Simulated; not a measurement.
**1 ML Co on Pd(111), hcp site, 3 substrate layers: parallel and opposed starts**

Does 1 ML Co on Pd(111), hcp site, 3 substrate layers prefer parallel or opposed moments?

Main program and level: unnamed code; PBE; plane-wave spin-polarised DFT, collinear, PAW, relaxation of atoms; PAW set soft_1.

### 1. Starting point

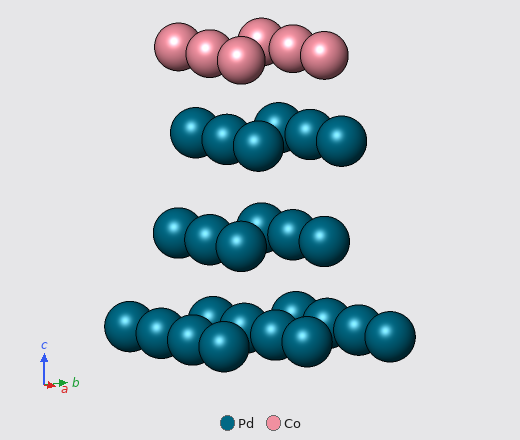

The starting structure, seen from the side, with the c axis up (palladium blue, cobalt pink). 3×2×1 cells are drawn. Some periodic images of atoms are drawn too.

The cell holds 4 atoms: 3 Pd and 1 Co. Its edges and angles: a = 2.753 Å, b = 2.753 Å, c = 20.586 Å, α = 90.0°, β = 90.0°, γ = 120.0°. pseudomorphic film on the measured substrate lattice, hard-sphere layer spacings, unrelaxed, 14 A of vacuum. Vacuum lies along c.

### 2. Coarse relaxation

The atoms that the input leaves free are moved downhill until their forces fall under the threshold; the cell stays fixed.

Contents of input.yaml:

```yaml
crystal:
  lattice:
    - [2.752767, 0.0, 0.0]
    - [-1.376383, 2.383966, 0.0]
    - [0.0, 0.0, 20.586178]
  atoms:
    - { symbol: Pd, position: [0.0, 0.0, 0.340034] }
    - { symbol: Pd, position: [0.666667, 0.333333, 0.449215] }
    - { symbol: Pd, position: [0.333333, 0.666667, 0.558396] }
    - { symbol: Co, position: [0.666667, 0.333333, 0.659966], spin: 2.0 }
magnetization:
  spin_polarized: true
kpoints:
  mp_grid: { grid: [10, 10, 1] }
hamiltonian:
  xc: pbe
  pseudopotentials: { kind: paw, paw: { folder: soft_1 } }
scf:
  occupations: { method: fermi_dirac, width: 0.15 }
  lower_state_search: "off"
relax:
  adjacent_minimum: "off"
  f_tol: 0.05
  max_steps: 40
```

On the command line:

```
dft run input.yaml --threads 4 --pin off --max-ram 8192MiB --backend cpu --events-out ev --progress --plain --runs-dir out
```

Numbers of over 12 decimals in the logs are rounded to 6 here.

Log:

```text
Warning: the atoms were moved onto the symmetric positions of the space group found under crystal.symmetry.tolerance 1.0e-5 (fractional; no operation is sought that the atoms, as they stand in a round, miss by more than twice it, and no atom is moved by as much as it), and the run uses the moved positions. Before a round's move an operation carried an atom to 3.44e-6 Å from where it should land, the largest such dist [...]
band count auto-derived: 45 (N_el = 71.0; filled up to band 36; 44 by the electrons, moments and atoms)
Engine: dft, aarch64-unknown-linux-gnu
Pseudopotentials: kind: paw
Pseudopotential: Pd, paw, valence charge 18, recommended cutoff 420 eV (normal), soft_1/Pd.paw
Pseudopotential: Co, paw, valence charge 17, recommended cutoff 420 eV (normal), soft_1/Co.paw
Functional definition: PBE
  parameter kappa = 0.804
  parameter beta = 0.066725
  exchange = pbe_x(kappa = kappa, mu = beta*pi^2/3)
  correlation = pbe_c(beta = beta)
Crystal: 4 atoms, lattice volume = 135.097 Å³
Basis set: ecut = 420 eV, 2619 PW (Γ), exchange–correlation on 40×40×288 points (8 copies of the dense FFT grid, shifted against one another)
Bands: 45, of which v1, the nominal top of the filled ones, is band 36 counted from 1 (35 counted from 0)
Symmetry: 6 space group operations
Space group: P3m1 (ITA 156), of the structure as read, at distance tolerance 5.1e-5 Å
Magnetic group: BNS 156.49 (UNI 1279), of the structure as read, at distance tolerance 5.1e-5 Å
k-points: 14 of 100 (time reversal used)
Non-local potential: Pd, projectors of the file, l = 0: 2, l = 1: 2, l = 2: 2, l = 3: 1
Non-local potential: Co, projectors of the file, l = 0: 3, l = 1: 2, l = 2: 3, l = 3: 1
PAW form: soft (Blöchl's): semilocal exchange-correlation on the pseudo side does not see the compensation charge
PAW one-centre angular grid: Pd, 590 points (default); XC on 64 Gauss nodes
PAW one-centre angular grid: Co, 590 points (default); XC on 64 Gauss nodes
Initial density: superposition of atomic densities (neutral atoms: chi_scale 0, normalization atom)
Starting moments: Σ|m| = 2 μB on 1 of 4 sites
Initial wavefunctions: pseudopotential atomic-orbital guess
Functional: x = pbe(κ = 0.804, μ = 0.219515), c = pbe(β = 0.066725)
SCF iter   1: F=—  HF=-26058.076772 eV  |F-HF|=—  |Δ(HF+E_count)|=         —  Δρ=1.96e-1 (↑9.15e-2 ↓1.96e-1)  dr2=4.07e2  dr2_m=5.92e0  M=0.116 μB ∫|m|=0.183 μB  β_m=0.30  ethr=3.10e-3  ⟨swp⟩=8.2  Hψ=5434  notcnv=0
preconditioner: auto → LDOS  [metal: Δε(μ)=0.019 eV  Ē_g=7.373 eV  σ=0.150 eV  W_gap=0.03  n_scr=16 (ndim 8)  ℏωp=20.0 eV  f_vac=0.522  D(μ)=5.31/eV (n_scr^D=34)]
spin=Collinear: LDOS preconditioning applied to the charge; magnetization (m = ρ↑ − ρ↓) channel mixes plain (no charge-response kernel on spin).
SCF iter   2: F=—  HF=-26047.948855 eV  |F-HF|=—  |Δ(HF+E_count)|=    1.01e1  Δρ=1.43e-1 (↑1.21e-1 ↓1.43e-1)  dr2=1.54e2  dr2_m=2.22e-1  M=1.848 μB ∫|m|=1.883 μB  β_m=1.00  ethr=3.10e-3  ⟨swp⟩=3.6  Hψ=3135  notcnv=0  defer=15
SCF iter   3: F=—  HF=-26044.331314 eV  |F-HF|=—  |Δ(HF+E_count)|=    3.62e0  Δρ=1.01e-1 (↑3.59e-2 ↓1.01e-1)  dr2=8.74e1  dr2_m=1.75e0  M=0.782 μB ∫|m|=0.905 μB  β_m=0.30  ethr=3.10e-3  ⟨swp⟩=3.2  Hψ=3130  notcnv=0  defer=19
SCF iter   4: F=—  HF=-26044.216626 eV  |F-HF|=—  |Δ(HF+E_count)|=   1.15e-1  Δρ=1.04e-1 (↑2.98e-2 ↓1.04e-1)  dr2=7.88e1  dr2_m=2.04e0  M=2.519 μB ∫|m|=2.558 μB  β_m=1.00  ethr=3.10e-3  ⟨swp⟩=2.7  Hψ=1964  notcnv=0  defer=28
SCF iter   5: F=—  HF=-26042.864011 eV  |F-HF|=—  |Δ(HF+E_count)|=    1.35e0  Δρ=1.58e-2 (↑1.58e-2 ↓1.38e-2)  dr2=5.81e0  dr2_m=1.54e-2  M=2.521 μB ∫|m|=2.599 μB  β_m=0.30  ethr=3.10e-3  ⟨swp⟩=2.1  Hψ=2636  notcnv=0  defer=27
[...]
Mixer restart at iter 13: flushing history
spin-set hold released at iteration 13 (site moments contracting): the magnetisation degrees of freedom join the quasi-Newton model from the next iteration; the mixer history was flushed
SCF iter  14: F=—  HF=-26043.417611 eV  |F-HF|=—  |Δ(HF+E_count)|=   1.65e-3  Δρ=7.44e-4 (↑3.62e-4 ↓7.44e-4)  dr2=1.88e-3  dr2_m=2.99e-4  M=2.452 μB ∫|m|=2.664 μB  β_m=0.30  ethr=1.21e-8  ⟨swp⟩=4.5  Hψ=4099  notcnv=0
SCF iter  15: F=—  HF=-26043.418294 eV  |F-HF|=—  |Δ(HF+E_count)|=   6.83e-4  Δρ=9.73e-4 (↑3.96e-4 ↓9.73e-4)  dr2=4.17e-3  dr2_m=4.35e-4  M=2.458 μB ∫|m|=2.672 μB  β_m=0.46  ethr=1.21e-8  ⟨swp⟩=2.1  Hψ=2307  notcnv=0  defer=28
SCF iter  16: F=—  HF=-26043.419297 eV  |F-HF|=—  |Δ(HF+E_count)|=   1.00e-3  Δρ=9.22e-4 (↑5.57e-4 ↓9.22e-4)  dr2=5.57e-3  dr2_m=9.51e-5  M=2.476 μB ∫|m|=2.697 μB  β_m=0.55  ethr=1.21e-8  ⟨swp⟩=3.2  Hψ=3019  notcnv=0  defer=28
SCF iter  17: F=—  HF=-26043.419272 eV  |F-HF|=—  |Δ(HF+E_count)|=   2.49e-5  Δρ=5.04e-4 (↑3.08e-4 ↓5.04e-4)  dr2=9.19e-5  dr2_m=1.88e-4  M=2.470 μB ∫|m|=2.692 μB  β_m=0.67  ethr=1.21e-8  ⟨swp⟩=3.1  Hψ=2869  notcnv=0  defer=28
SCF iter  18: F=—  HF=-26043.419513 eV  |F-HF|=—  |Δ(HF+E_count)|=   2.41e-4  Δρ=2.51e-4 (↑2.51e-4 ↓2.15e-4)  dr2=1.55e-4  dr2_m=1.95e-5  M=2.477 μB ∫|m|=2.702 μB  β_m=0.65  ethr=1.21e-8  ⟨swp⟩=5.0  Hψ=4419  notcnv=0
SCF iter  19: F=—  HF=-26043.419525 eV  |F-HF|=—  |Δ(HF+E_count)|=   1.24e-5  Δρ=1.20e-4 (↑1.08e-4 ↓1.20e-4)  dr2=2.11e-5  dr2_m=9.39e-6  M=2.478 μB ∫|m|=2.704 μB  β_m=0.83  ethr=1.21e-8  ⟨swp⟩=2.3  Hψ=4207  notcnv=0
SCF iter  20: F=-26043.419499 eV  HF=-26043.419538 eV  |F-HF|=3.83e-5  |Δ(HF+E_count)|=   1.26e-5  Δρ=8.16e-5 (↑7.60e-5 ↓8.16e-5)  dr2=4.29e-5  dr2_m=5.25e-6  M=2.480 μB ∫|m|=2.707 μB  ethr=1.21e-8  ⟨swp⟩=4.0  Hψ=3945  notcnv=0
SCF 1 converged in 20 iterations: F = -26043.419499 eV  dr2 = 4.29e-5
[...]
relax step   1: F+E_penalty+E_count = -26043.41949937 eV  Δ(F+E_penalty+E_count) = +0.000e0 eV  max|allowed force component| = 7.322e-1 eV/Å  Δτ_max = 0.0000 Å  (20 SCF iters, dr2 threshold 6.25e-5 eV, accepted)
[...]
relax step   2: F+E_penalty+E_count = -26043.45324828 eV  Δ(F+E_penalty+E_count) = -3.375e-2 eV  max|allowed force component| = 1.502e-1 eV/Å  Δτ_max = 0.1208 Å  (10 SCF iters, dr2 threshold 3.35e-5 eV, accepted)
[...]
relax step   3: F+E_penalty+E_count = -26043.45848806 eV  Δ(F+E_penalty+E_count) = -5.240e-3 eV  max|allowed force component| = 1.401e-2 eV/Å  Δτ_max = 0.0480 Å  (13 SCF iters, accepted)
SCF converged after 13 iterations
Magnetization: 2.5065 μB (36.7532 up, 34.2468 down)
Absolute magnetization: 2.7294 μB (∫|ρ↑−ρ↓|, with the PAW one-centre terms)
Spin contamination: 0.2545 ħ² per cell (⟨S²⟩ above its minimum at these occupations)
Per-site moments (μB) at R_I (Å): [(0.044929, 1.135516), (0.112829, 1.135516), (0.347922, 1.062613), (2.083074, 1.062613)]
Free energy (F): -26043.458488 eV
Harris-Foulkes:  -26043.458488 eV  (|F-HF|=2.00e-8)
Internal energy: -26042.997386 eV  (E = F + TS)
E sigma→0 (E₀):  -26043.227937 eV
Entropy (-TS):   -0.461102 eV (-115.276 meV/atom)
Fermi energy:    5.102370 eV
--- Per-component energies (eV) ---
  E_band       = -1672.895468
  E_kinetic    = 1632.589818
  E_local      = -88237.279634  (includes V_loc(G=0)·N_el)
  E_nonlocal   = 1549.591181
  E_hartree    = 42929.688054
  E_xc         = -503.664702
  E_vxc        = -638.542957  (∫ρ·V_xc dr)
  E_paw        = -13006.816821  (= ΣΔE_a)
  E_vpaw       = -1838.640467  (= ΣTr[D̂ρ^β])
  E_aug_tail   = 0.000714  (compensation charges beyond the density's cutoff)
  E_ewald      = 29592.894004
  E_smearing   = -0.461102  (= −TS)
  E_closure    = -0.000000  (closes the sum)
  Σ components = -26043.458488   (vs F -26043.458488, Δ=0.00e0)
--- Forces (eV/Å), atoms counted from 1 ---
  atom   1  Pd    -0.00000000    -0.00000000    -0.01268480
  atom   2  Pd    -0.00000000     0.00000000    -0.00550036
  atom   3  Pd     0.00000000     0.00000000     0.01404849
  atom   4  Co    -0.00000000    -0.00000000     0.00428402
  max |Σ_I F_I| component: 1.47e-4 eV/Å
--- Relaxed structure (3 steps of the walk, 3 accepted, 0 SCFs on fresh bases) ---
  F+E_penalty+E_count = -26043.45848806 eV   max|allowed force component| = 1.401e-2 eV/Å
  atoms:
    - { symbol: Pd, position: [6.363208465018448e-17, -2.8321033969221576e-17, 0.336495] }
    - { symbol: Pd, position: [0.666667, 0.333333, 0.448627] }
    - { symbol: Pd, position: [0.333333, 0.666667, 0.562005] }
    - { symbol: Co, position: [0.666667, 0.333333, 0.660484] }
```

Run time: 13 s. Hardware: 4 threads of Arm Neoverse V2, shared host; peak memory 0.49 GiB.

Step by step:

```tsv
step	energy less that of the first step (eV)	largest force component (eV/Å)
1	0.0000	0.7322
2	-0.0337	0.1502
3	-0.0390	0.0140
```

Forces are held to the 6 operations that the run works with; a distortion that breaks them can't arise in this run.

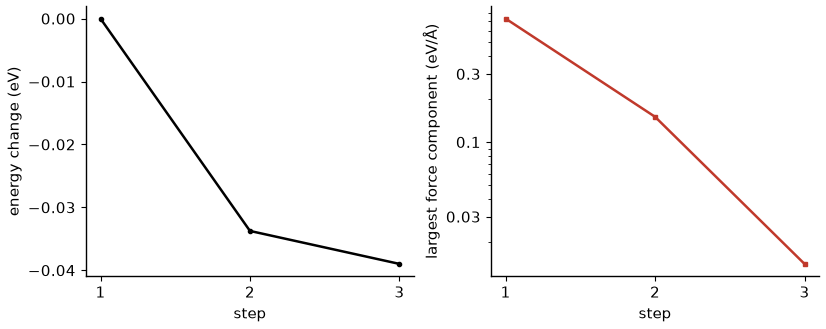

Energy and largest force along the relaxation.

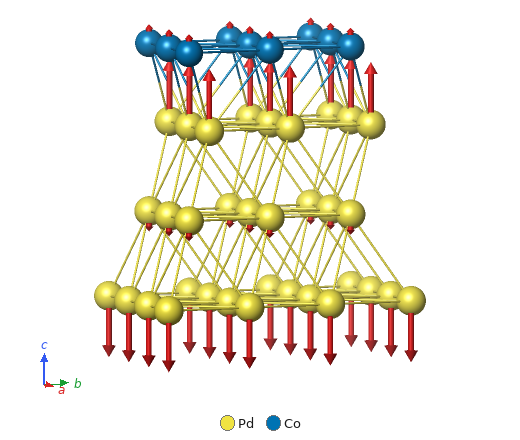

Displacements in the relaxation, exaggerated; the longest in the cell stands for 0.07 Å. 3×3×1 cells are drawn. Some periodic images of atoms are drawn too.

The atoms that moved most (Å):

```tsv
atom	dx	dy	dz	length
Pd3	0.000	0.000	0.074	0.074
Pd1	0.000	0.000	-0.073	0.073
Pd2	0.000	0.000	-0.012	0.012
Co4	0.000	0.000	0.011	0.011
```

The relaxation ends 9.7 meV an atom lower, with a largest force component of 0.014 eV/Å.

### 3. Relaxing the structure

Starting from the last geometry, the atoms are relaxed further.

input.yaml, the sections that differ from step 2:

```yaml
crystal:
  lattice:
    - [2.75276691, -2.9e-07, 0.0]
    - [-1.37638321, 2.38396622, 0.0]
    - [0.0, 0.0, 20.586178]
  atoms:
    - { symbol: Pd, position: [0.0, 0.0, 0.33649512] }
    - { symbol: Pd, position: [0.66666667, 0.33333333, 0.44862662] }
    - { symbol: Pd, position: [0.33333333, 0.66666667, 0.56200478] }
    - { symbol: Co, position: [0.66666667, 0.33333333, 0.66048449], spin: 2.0 }
kpoints:
  mp_grid: { grid: [16, 16, 1] }
relax:
  adjacent_minimum: "off"
  f_tol: 0.01
  max_steps: 60
# magnetization, hamiltonian, scf: as in step 2
```

Log:

```text
[...]
Crystal: 4 atoms, lattice volume = 135.097 Å³
Basis set: ecut = 420 eV, 2619 PW (Γ), exchange–correlation on 40×40×288 points (8 copies of the dense FFT grid, shifted against one another)
Bands: 45, of which v1, the nominal top of the filled ones, is band 36 counted from 1 (35 counted from 0)
Symmetry: 6 space group operations
[...]
k-points: 30 of 256 (time reversal used)
[...]
Starting moments: Σ|m| = 2 μB on 1 of 4 sites
[...]
SCF iter   1: F=—  HF=-26057.972440 eV  |F-HF|=—  |Δ(HF+E_count)|=         —  Δρ=1.96e-1 (↑9.13e-2 ↓1.96e-1)  dr2=4.08e2  dr2_m=5.92e0  M=0.114 μB ∫|m|=0.182 μB  β_m=0.30  ethr=3.10e-3  ⟨swp⟩=8.6  Hψ=11718  notcnv=0
[...]
SCF iter  16: F=—  HF=-26043.454676 eV  |F-HF|=—  |Δ(HF+E_count)|=   1.93e-4  Δρ=3.88e-4 (↑2.26e-4 ↓3.88e-4)  dr2=1.78e-3  dr2_m=2.45e-5  M=2.430 μB ∫|m|=2.663 μB  β_m=0.30  ethr=1.56e-7  ⟨swp⟩=2.0  Hψ=3115  notcnv=0  defer=63
[...]
spin-set hold released at iteration 16 (site moments' squared step at or under half its running peak, from the soft ceiling on): the magnetisation degrees of freedom join the quasi-Newton model from the next iteration; the mixer history was flushed
SCF iter  17: F=—  HF=-26043.455094 eV  |F-HF|=—  |Δ(HF+E_count)|=   4.17e-4  Δρ=5.79e-4 (↑2.30e-4 ↓5.79e-4)  dr2=3.13e-3  dr2_m=7.58e-5  M=2.435 μB ∫|m|=2.668 μB  β_m=0.65  ethr=1.56e-7  ⟨swp⟩=2.0  Hψ=3107  notcnv=0  defer=63
[...]
SCF iter  24: F=-26043.455515 eV  HF=-26043.455515 eV  |F-HF|=4.13e-7  |Δ(HF+E_count)|=   6.90e-8  Δρ=1.09e-5 (↑5.23e-6 ↓1.09e-5)  dr2=5.08e-7  dr2_m=3.18e-8  M=2.443 μB ∫|m|=2.684 μB  ethr=3.52e-9  ⟨swp⟩=3.1  Hψ=9121  notcnv=0
SCF 1 converged in 24 iterations: F = -26043.455515 eV  dr2 = 5.08e-7
[...]
relax step   1: F+E_penalty+E_count = -26043.45551496 eV  Δ(F+E_penalty+E_count) = +0.000e0 eV  max|allowed force component| = 1.696e-2 eV/Å  Δτ_max = 0.0000 Å  (24 SCF iters, dr2 threshold 2.50e-6 eV, accepted)
[...]
relax step   2: F+E_penalty+E_count = -26043.45555271 eV  Δ(F+E_penalty+E_count) = -3.775e-5 eV  max|allowed force component| = 1.436e-2 eV/Å  Δτ_max = 0.0056 Å  (9 SCF iters, accepted)
[...]
relax step   3: F+E_penalty+E_count = -26043.45557232 eV  Δ(F+E_penalty+E_count) = -1.961e-5 eV  max|allowed force component| = 1.709e-3 eV/Å  Δτ_max = 0.0021 Å  (8 SCF iters, accepted)
SCF converged after 8 iterations
Magnetization: 2.4420 μB (36.7210 up, 34.2790 down)
Absolute magnetization: 2.6840 μB (∫|ρ↑−ρ↓|, with the PAW one-centre terms)
[...]
Per-site moments (μB) at R_I (Å): [(0.042086, 1.135516), (0.105849, 1.135516), (0.322745, 1.063397), (2.065353, 1.063397)]
Free energy (F): -26043.455572 eV
[...]
Internal energy: -26042.993436 eV  (E = F + TS)
E sigma→0 (E₀):  -26043.224504 eV
Entropy (-TS):   -0.462136 eV (-115.534 meV/atom)
Fermi energy:    5.106074 eV
[...]
--- Forces (eV/Å), atoms counted from 1 ---
  atom   1  Pd     0.00000000     0.00000000    -0.00010042
  atom   2  Pd     0.00000000     0.00000000     0.00032997
  atom   3  Pd    -0.00000000    -0.00000000    -0.00171161
  atom   4  Co    -0.00000000     0.00000000     0.00147154
  max |Σ_I F_I| component: 1.05e-5 eV/Å
--- Relaxed structure (3 steps of the walk, 3 accepted, 0 SCFs on fresh bases) ---
  F+E_penalty+E_count = -26043.45557232 eV   max|allowed force component| = 1.709e-3 eV/Å
  atoms:
    - { symbol: Pd, position: [-6.47630098502648e-17, 2.775557571326035e-17, 0.336322] }
    - { symbol: Pd, position: [0.666667, 0.333333, 0.448525] }
    - { symbol: Pd, position: [0.333333, 0.666667, 0.562084] }
    - { symbol: Co, position: [0.666667, 0.333333, 0.660681] }
```

Wall time 24 s (4 threads); peak memory 0.59 GiB.

Hardly anything moved in the relaxation; the energy changed by under 0.2 meV an atom.

[end of part 1 of 2]

[Logs and program files are shortened in this print: banners, set-up blocks, solver, clock and traceback lines can be left out without a mark of their own.]

[Logs are printed without paths, hosts, clocks, repeated set-up lines and the standing remarks that a program may print on its own settings, such as how far it seeks lower states.]

[Hosts, paths, dates, database ids (printed as entryN), source tags and the programs' standing remarks are cut or masked in the printed files.]

[Where a cell is said to come from a database of computed structures, the database is the Materials Project.]
